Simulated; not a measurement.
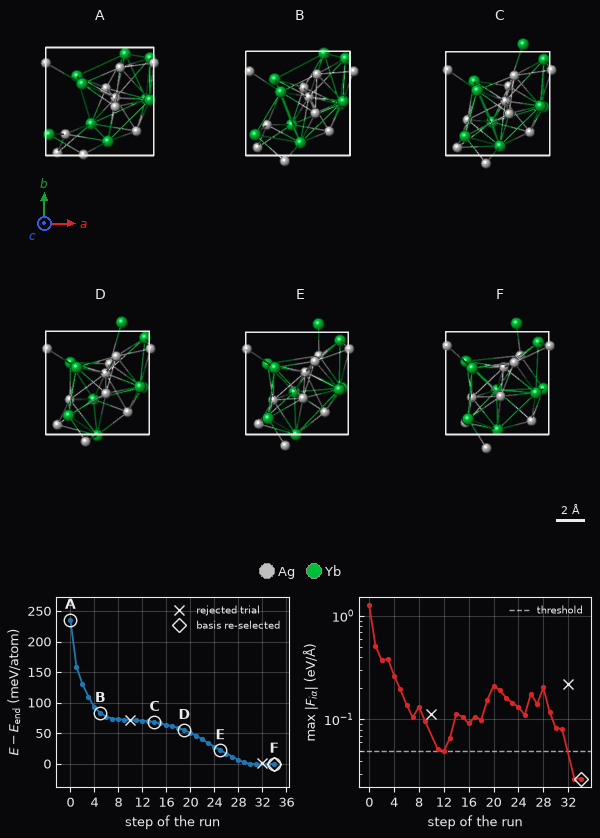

Frames of a relaxation of an amorphous cell of composition YbAg (coarse preliminary run), marked on the history of the run. A ball-and-stick model of the cell of the calculation, seen along the c axis.

Level of theory: DFT PBEsol, scalar-relativistic, plane waves, PAW. Set-up: plane-wave cutoff 420 eV; k-point mesh 1 × 1 × 1; occupations gaussian; smearing width 0.05 eV; no spin polarisation; cell relaxed at fixed shape; force threshold 0.05 eV/Å; at most 45 steps.

**Describe the path.**

Over 31 accepted moves (34 points after the start) the energy falls by 236 meV per atom. Largest force component: 1.3 eV/Å at the start, 0.027 eV/Å at the end. Pressure: −1.66 GPa at the start and −0.04 GPa at the end. The line search rejected the trial steps at points 10, 32 of the run. At 1 point the geometry stayed and the basis and grid were re-selected for the new cell (energy shift of 0.9 meV per atom at most each time). An Ag atom moves most relative to the cell: 1.95 Å roughly along [1 1 1]. Largest moves by element: Ag 1.95 Å, Yb 1.85 Å. Cell: a = b = c 7.954 → 7.577 Å (−4.7 %). Volume −13.6 %. Near-neighbour distances that change, for instance: Ag–Ag 5.715 → 2.919 Å, Ag–Yb 6.227 → 3.446 Å, Ag–Yb 6.024 → 3.286 Å, Yb–Yb 6.326 → 3.688 Å. New bonds form, among them: Ag–Ag (3.67 → 2.73 Å), Ag–Ag (3.76 → 2.86 Å), Ag–Ag (4.26 → 2.77 Å), Ag–Ag (4.81 → 2.93 Å). Bonds break, among them: Ag–Ag (2.58 → 4.84 Å), Ag–Yb (2.90 → 4.79 Å), Ag–Yb (2.91 → 4.48 Å), Ag–Yb (2.93 → 4.90 Å). Bond angles that change, for instance: Ag–Ag–Yb 137.2° → 67.9°, Ag–Ag–Yb 89.7° → 139.2°, Ag–Ag–Yb 111.4° → 62.9°. The run may lie on a higher electronic state than the lowest, so the end point isn't shown to be the ground-state structure. Cost: 2.6 min on 8 threads of Arm Neoverse V1 (shared host), peak memory 0.83 GiB. From step 0 to 5: an Ag atom moves most (0.80 Å), volume −10.2 %, energy −153 meV per atom. From step 5 to 14: a Yb atom moves most (1.05 Å), volume −1.0 %, energy −14.6 meV per atom. From step 14 to 19: a Yb atom moves most (0.94 Å), volume −1.3 %, energy −13.2 meV per atom. From step 19 to 25: an Ag atom moves most (1.10 Å), volume −2.9 %, energy −33.1 meV per atom. From step 25 to 34: an Ag atom moves most (0.91 Å), volume +1.5 %, energy −22.1 meV per atom.

Limits of the set-up: the k-point mesh is coarse for a cell with partly filled bands; the periodic images lie only 8.0 Å apart, so the values are limited by the cell's size; 4f states are treated without a Hubbard U.
